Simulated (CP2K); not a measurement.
# CH7ClOSiSn (SMILES C[SiH](Cl)[SnH2][OH]): IPEA1-xTB

What is the energy change on altering one bond length of CH7ClOSiSn at IPEA1-xTB? 

The results are computed with CP2K 2026.2.

1 further run of the same task is left out (set aside as unsound or not needed).

## 1. The structure to begin with

The species is CH7ClOSiSn (12 atoms), meant as a singlet with charge 0. As SMILES, `C[SiH](Cl)[SnH2][OH]`. The shape comes from a force field and isn't a relaxed structure. This is one conformer, not always the lowest.

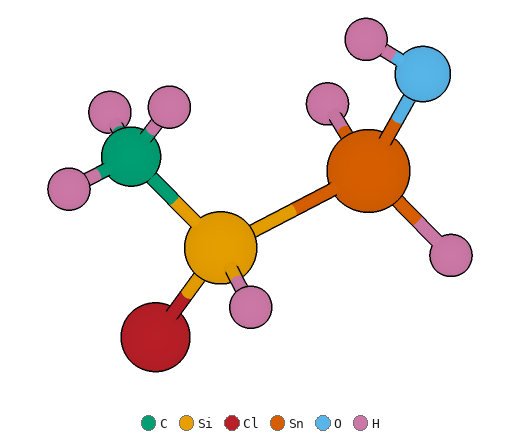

The structure, seen from a chosen angle (carbon teal, silicon amber, chlorine red, tin orange, oxygen blue, hydrogen pink).

## 2. A single-point energy at IPEA1-xTB

File qs.inp:

```
&GLOBAL
  PROJECT qs
  RUN_TYPE ENERGY
  PRINT_LEVEL MEDIUM
&END

&FORCE_EVAL
  METHOD QS
  &DFT
    CHARGE 0
    MULTIPLICITY 1
    &QS
      METHOD XTB
      EPS_DEFAULT 1.0E-10
      &XTB
        GFN_TYPE TBLITE
        &TBLITE
          METHOD IPEA1
        &END
        CHECK_ATOMIC_CHARGES F
      &END
    &END
    &POISSON
      PERIODIC NONE
      POISSON_SOLVER ANALYTIC
    &END
    &SCF
      SCF_GUESS ATOMIC
      EPS_SCF 1.0E-07
      MAX_SCF 150
      ADDED_MOS 4
      &DIAGONALIZATION
        ALGORITHM STANDARD
      &END
      &MIXING
        METHOD DIRECT_P_MIXING
        ALPHA 0.4
      &END
      &SMEAR ON
        METHOD FERMI_DIRAC
        ELECTRONIC_TEMPERATURE [K] 300
      &END
    &END
    &PRINT
      &MOMENTS
        PERIODIC F
        REFERENCE COM
        MAX_MOMENT 1
      &END
      &MO ON
        ENERGIES T
        OCCUPATION_NUMBERS T
        NDIGITS 6
        &EACH
          QS_SCF 0
        &END
        ADD_LAST NUMERIC
      &END
      &HIRSHFELD OFF
      &END
    &END
  &END
  &SUBSYS
    &CELL
      ABC [angstrom] 12.5 11.2 12.6
      PERIODIC NONE
    &END
    &COORD
      C     -1.184600    -0.611600     1.245300
      Si     0.541600    -0.067100     0.975400
      Cl     1.776400    -1.576600     1.664800
      Sn     1.025800     0.305400    -1.480500
      O     -0.316900     1.647300    -2.172600
      H     -1.419700    -0.711300     2.313800
      H     -1.408000    -1.503800     0.682700
      H     -1.861900     0.252600     0.850400
      H      0.817700     1.199800     1.749500
      H      2.596300     0.849100    -1.700600
      H      0.689900    -1.213500    -2.307300
      H     -1.179700     1.374600    -1.787000
    &END
    &TOPOLOGY
      &CENTER_COORDINATES
      &END
    &END
  &END
&END
```

On the command line:

```
$ OMP_NUM_THREADS=1 cp2k.psmp -i qs.inp -o qs.out
```

What it wrote:

```text
CP2K| version string:                                       CP2K version 2026.2
 CP2K| Input file name                                                    qs.inp

 GLOBAL| Basis set file name                                           BASIS_SET
 GLOBAL| Potential file name                                           POTENTIAL
 GLOBAL| Coordinate file name                                      __STD_INPUT__
 GLOBAL| Method name                                                        CP2K
 GLOBAL| Project name                                                         qs
 GLOBAL| Run type                                                         ENERGY
 GLOBAL| FFT library                                                       FFTW3
 GLOBAL| Diagonalization library                                       ScaLAPACK
 GLOBAL| Global print level                                               MEDIUM
 GLOBAL| Total number of message passing processes                             1
 GLOBAL| Number of threads for this process                                    1
 GLOBAL| CPU model name                                 Intel(R) Xeon(R) 6975P-C

 CELL| Volume [angstrom^3]:                                          1764.000000
 CELL| Vector a [angstrom]:      12.500     0.000     0.000   |a| =    12.500000
 CELL| Vector b [angstrom]:       0.000    11.200     0.000   |b| =    11.200000
 CELL| Vector c [angstrom]:       0.000     0.000    12.600   |c| =    12.600000
 CELL| Angle (b,c), alpha [degree]:                                    90.000000
 CELL| Angle (a,c), beta  [degree]:                                    90.000000
 CELL| Angle (a,b), gamma [degree]:                                    90.000000
 CELL| Numerically orthorhombic:                                             YES
 CELL| Periodicity                                                          NONE

 GENERATE|  Preliminary Number of Bonds generated:                             0
 GENERATE|  Achieved consistency in connectivity generation.

                  #####   #####        #     #   #     #       #
                 #     # #     #      #    ##### #     #   # #####  ####
                 #     # #           #       #   ###   #       #   #    #
                 #     #  #####     #        #   #  #  #   #   #   ######
                 #   # #       #   #         #   #   # #   #   #   #
                 #    #  #     #  #          #   #  #  # # #   #    #   #
                  #### #  #####  #           #   ###   ##  #   #     ###

                                   IPEA1-xTB
                                 Version 0.0

 xTB| Parameter file                                             xTB1_parameters
 xTB| Basis expansion STO-NG                                                   6
 xTB| Basis expansion STO-NG for Hydrogen                                      4
 xTB| Repulsive pair potential accuracy                               0.1000E-09
 xTB| Repulsive enhancement factor                                      0.000000
 xTB| Halogen interaction potential                                            T
 xTB| Halogen interaction potential cutoff radius                         20.000
 xTB| Nonbonded interactions                                                   F
 xTB| vdW potential type:                                              DFTD3(BJ)
 xTB| D3 Dispersion: Parameter                                         dftd3.dat
 xTB| Huckel constants ks kp kd                        1.850     2.250     2.000
 xTB| Huckel constants ksp k2sh                                  2.080     2.850
 xTB| Mataga-Nishimoto exponent                                            2.000
 xTB| Repulsion potential exponent                                         1.500
 xTB| Coordination number scaling kcn(s) kcn(p) kc     0.006    -0.003    -0.005
 xTB| Electronegativity scaling                                           -0.007
 xTB| Halogen potential scaling kxr kx2                          1.300     0.440
 xTB| SCC mixer:                                                       AUTO
 xTB| tblite accuracy:                                                 1.000E+00
 xTB| tblite SCC mixer damping:                                            0.400
 xTB| tblite SCC mixer iterations:                                           250
 xTB| tblite SCC mixer memory:                                               250
 xTB| tblite SCC mixer solver:                                         GVD
 xTB| tblite SCC mixer omega0:                                         1.000E-02
 xTB| tblite SCC mixer min weight:                                     1.000E+00
 xTB| tblite SCC mixer max weight:                                     1.000E+05
 xTB| tblite SCC mixer weight factor:                                  1.000E-02

 ATOMIC KIND INFORMATION

  1. Atomic kind: C                                     Number of atoms:       1

     Orbital Basis Set                                                 C _STO-9G

       Number of orbital shell sets:                                           3
       Number of orbital shells:                                               3
       Number of primitive Cartesian functions:                               21
       Number of Cartesian basis functions:                                    5
       Number of spherical basis functions:                                    5
       Norm type:                                                              3

     AE Potential information for                                         Carbon
       Gaussian exponent of the core charge distribution:               3.373250
       Electronic configuration (s p d ...):                       2   2   0   0

[... 132 lines left out ...]
 POISSON| Solver                                                        ANALYTIC
 POISSON| Periodicity                                                       NONE

 Extrapolation method: initial_guess

 Number of electrons:                                                         32
 Number of occupied orbitals:                                                 16
 Number of molecular orbitals:                                                51

 Number of orbital functions:                                                 51
 Number of independent orbital functions:                                     51

 SCF WAVEFUNCTION OPTIMIZATION

  Step     Update method      Time    Convergence         Total energy    Change
  ------------------------------------------------------------------------------
     1 TBLite/Diag 0.40E+00    0.0     1.70288988       -19.8417796094 -1.98E+01
     2 TBLite/Diag 0.40E+00    0.0     1.79246145       -15.0467685781  4.80E+00
     3 TBLite/Diag 0.40E+00    0.0     1.43507187       -19.2024229879 -4.16E+00
     4 TBLite/Diag 0.40E+00    0.0     0.13883934       -19.6434835201 -4.41E-01
     5 TBLite/Diag 0.40E+00    0.0     0.03395890       -19.7155789580 -7.21E-02
     6 TBLite/Diag 0.40E+00    0.0     0.04830447       -19.7989848033 -8.34E-02
     7 TBLite/Diag 0.40E+00    0.0     0.03974155       -19.8432688181 -4.43E-02
     8 TBLite/Diag 0.40E+00    0.0     0.13248940       -19.8721558849 -2.89E-02
     9 TBLite/Diag 0.40E+00    0.0     0.05047564       -19.8779474746 -5.79E-03
    10 TBLite/Diag 0.40E+00    0.0     0.00207092       -19.8779474554  1.92E-08
    11 TBLite/Diag 0.40E+00    0.0     0.00618341       -19.8781845280 -2.37E-04
    12 TBLite/Diag 0.40E+00    0.0     0.00280854       -19.8781868964 -2.37E-06
    13 TBLite/Diag 0.40E+00    0.0     0.00151651       -19.8781941381 -7.24E-06
    14 TBLite/Diag 0.40E+00    0.0     0.00014335       -19.8781939879  1.50E-07
    15 TBLite/Diag 0.40E+00    0.0     0.00023180       -19.8781941708 -1.83E-07
    16 TBLite/Diag 0.40E+00    0.0     0.00000764       -19.8781941711 -2.97E-10
    17 TBLite/Diag 0.40E+00    0.0     0.00000177       -19.8781941711 -2.28E-11
    18 TBLite/Diag 0.40E+00    0.0     0.00000121       -19.8781941711 -4.55E-12
    19 TBLite/Diag 0.40E+00    0.0     0.00000042       -19.8781941711 -1.49E-13
    20 TBLite/Diag 0.40E+00    0.0     0.00000016       -19.8781941711 -9.95E-14
    21 TBLite/Diag 0.40E+00    0.0     6.8466E-09       -19.8781941711  0.00E+00

  *** SCF run converged in    21 steps ***

  Core Hamiltonian energy:                                    -20.04291448767501
  Repulsive potential energy:                                   0.14440145624207
  Electrostatic energy:                                         0.02534362160039
  Self-consistent dispersion energy:                            0.00000000000000
  Non-self consistent dispersion energy:                       -0.00502476125144
  Correction for halogen bonding:                               0.00000000000000
  Electronic entropic energy:                                  -0.00000000000000
  Fermi energy:                                                -0.28844776953719

  Total energy:                                               -19.87819417108399
  Total energy (extrapolated to T->0):                        -19.87819417108399

 MULLIKEN POPULATION ANALYSIS

  # Atom   Element   Kind        Atomic population                    Net charge
       1     C          1                 4.105786                     -0.105786
       2     Si         2                 3.782092                      0.217908
       3     Cl         3                 7.117278                     -0.117278
[... 8 lines of this table left out ...]
      12     H          6                 0.798369                      0.201631
 # Total charge                          32.000000                     -0.000000

 TB_DIPOLE| Dipole type                                             non-periodic
 TB_DIPOLE| Ref. Point [Bohr]      12.67243387      10.49595831      10.94835887
 TB_DIPOLE| Moment [a.u.]          -0.43230839      -0.39277014       0.67498705
 TB_DIPOLE| Moment [Debye]         -1.09881821      -0.99832203       1.71564580
 TB_DIPOLE| Derivative [a.u.]       0.00000000       0.00000000       0.00000000

 MO| EIGENVALUES AND OCCUPATION NUMBERS
 MO|
 MO|  Index      Eigenvalue [a.u.]        Eigenvalue [eV]             Occupation
 MO|      1              -0.967314             -26.321963               2.000000
 MO|      2              -0.940293             -25.586665               2.000000
 MO|      3              -0.856190             -23.298127               2.000000
[... 47 lines of this table left out ...]
 MO|     51              12.173704             331.263325               0.000000
 MO| Sum:                                                              32.000000
 MO| E(Fermi):           -0.288448 a.u.         -7.849063 eV
 MO| Band gap:            0.161314 a.u.          4.389588 eV

 ENERGY| Total FORCE_EVAL ( QS ) energy [hartree]            -19.878194171083990

 MEMORY| Estimated peak process memory [MiB]                                 193

 -------------------------------------------------------------------------------
 ----                             MULTIGRID INFO                            ----
 -------------------------------------------------------------------------------
 total grid count     :         10302              cutoff [a.u.]            1.00

 -------------------------------------------------------------------------------
 -                                                                             -
 -                                T I M I N G                                  -
 -                                                                             -
 -------------------------------------------------------------------------------
 SUBROUTINE                       CALLS  ASD         SELF TIME        TOTAL TIME
                                MAXIMUM       AVERAGE  MAXIMUM  AVERAGE  MAXIMUM
 CP2K                                 1  1.0    0.003    0.003    0.049    0.049
 qs_energies                          1  2.0    0.000    0.000    0.038    0.038
 scf_env_do_scf                       1  3.0    0.000    0.000    0.034    0.034
 scf_env_do_scf_inner_loop           21  4.0    0.002    0.002    0.034    0.034
 qs_scf_new_mos                      21  5.0    0.000    0.000    0.029    0.029
 calculate_dm_sparse                 22  6.0    0.000    0.000    0.013    0.013
 cp_dbcsr_plus_fm_fm_t               22  7.0    0.000    0.000    0.013    0.013
 dbcsr_multiply_generic              22  8.0    0.001    0.001    0.009    0.009
 eigensolver                         22  6.0    0.000    0.000    0.008    0.008
 qs_init_subsys                       1  2.0    0.002    0.002    0.006    0.006
 copy_dbcsr_to_fm                    43  6.4    0.000    0.000    0.006    0.006
 cp_fm_syevd                         22  7.0    0.000    0.000    0.006    0.006
 dbcsr_complete_redistribute         87  8.2    0.003    0.003    0.006    0.006
 cp_fm_syevd_base                    22  8.0    0.005    0.005    0.005    0.005
 make_m2s                            44  9.0    0.000    0.000    0.005    0.005
 -------------------------------------------------------------------------------

 -------------------------------------------------------------------------------
```

Wall time 0.89 s (1 thread of Intel Xeon 6975P-C (Granite Rapids), shared host); peak memory 0.19 GiB.

(Part 1 of 2 ends here.)
